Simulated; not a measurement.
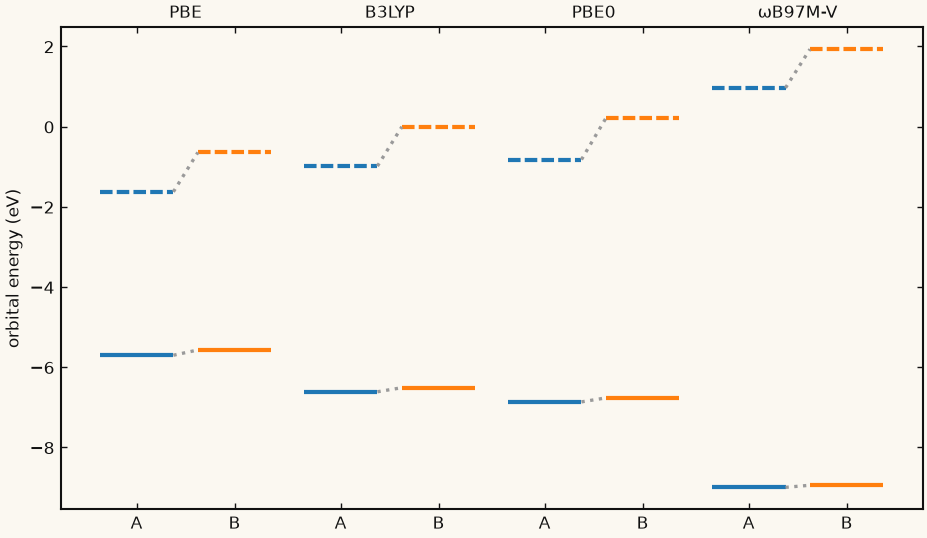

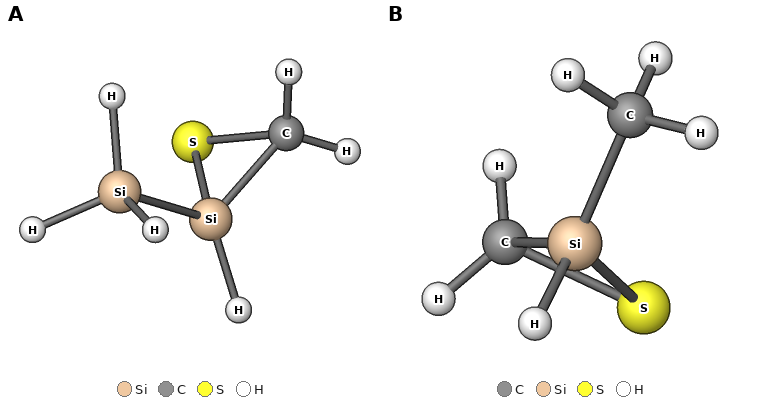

One change: A, CH₆SSi₂ (SMILES [SiH3][Si@@H]1CS1), becomes B, C₂H₆SSi (SMILES C[Si@H]1CS1). SiH₃ on Si is replaced by CH₃. HOMO (solid) and LUMO (dashed) computed in def2-TZVPP at PBE0-D4/def2-TZVP geometries, both minima by their frequencies, gas phase. Empty levels above zero depend strongly on the basis.

What does the change do to HOMO and LUMO?

PBE: the HOMO rises by 0.13 eV, the LUMO rises by 0.98 eV, and the separation goes from 4.08 to 4.93 eV. B3LYP: the HOMO rises by 0.10 eV, the LUMO rises by 0.98 eV, and the separation goes from 5.63 to 6.51 eV. PBE0: the HOMO rises by 0.10 eV, the LUMO rises by 1.04 eV, and the separation goes from 6.04 to 6.98 eV. ωB97M-V: the HOMO rises by 0.05 eV, the LUMO rises by 0.97 eV, and the separation goes from 9.96 to 10.88 eV.

Do the functionals agree on the effect?

They agree on the direction for both levels; the HOMO shift lies between 0.05 and 0.13 eV and the LUMO shift between 0.97 and 1.04 eV, while the separations themselves differ by up to 5.9 eV between functionals.
